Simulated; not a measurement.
Consider C2H9GeO (SMILES C[CH2][GeH2][OH2+]) (charge +1).

```xyz
13

C     0.8271    1.0145   -2.0410
C    -0.6554    1.1595   -1.6365
Ge   -1.4903   -0.5939   -1.4600
O    -3.3944   -0.1358   -0.8161
H     0.9467    0.5194   -3.0102
H     1.4079    0.4642   -1.2937
H     1.2692    2.0122   -2.1278
H    -1.2167    1.7266   -2.3862
H    -0.7599    1.6676   -0.6728
H    -1.1520   -1.4727   -0.2439
H    -1.8580   -1.3932   -2.7235
H    -4.0807    0.1036   -1.4683
H    -3.8013   -0.7112   -0.1400
```

Geometry: B3LYP/6-31G*.

Computed with an electronic-structure code, isolated molecule in a Gaussian basis; Kohn-Sham density functional theory, functional PBE0.

> What will maps of the electron density and electron localisation function show?

C–C (1.54 Å): ρ at the midpoint is about 1.6 e/Å³; the ELF peaks at about 0.95 between the atoms (a covalent bond).
C–Ge (1.95 Å): ρ at the midpoint is about 0.91 e/Å³; the ELF peaks at about 0.90 between the atoms; a covalent bond.
Ge–O (2.06 Å): ρ is about 0.5 e/Å³ halfway; the ELF peaks at about 0.90 in the valence shell of O, 0.6 Å from its nucleus, and is about 0.30 at the midpoint.
C–H (1.09 Å): ρ at the midpoint is about 2 e/Å³; the ELF climbs to about 1 towards the hydrogen, as it does in any bond to H; an ordinary covalent bond to hydrogen.

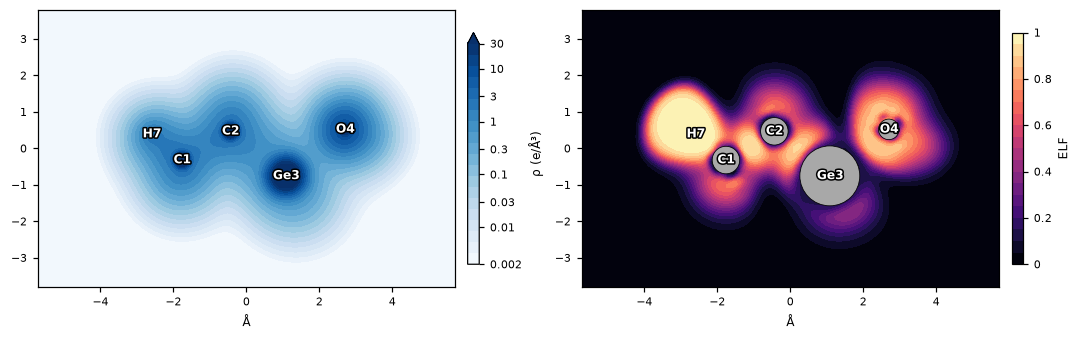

Computed electron density and electron localisation function on the plane of atoms C1, C2 and Ge3, in this order. Grey discs cover the atomic cores in the ELF map. 

Run time: the run behind this (13 atoms in its input) took 5.7 s of wall time on 2 threads of Intel Xeon 6975P-C (Granite Rapids). Launch command: `dft run input.yaml --threads 2 --pin off --max-ram 4350MiB --events-out events.jsonl --progress --plain --runs-dir runs`. The host was shared, and the program was a development build.
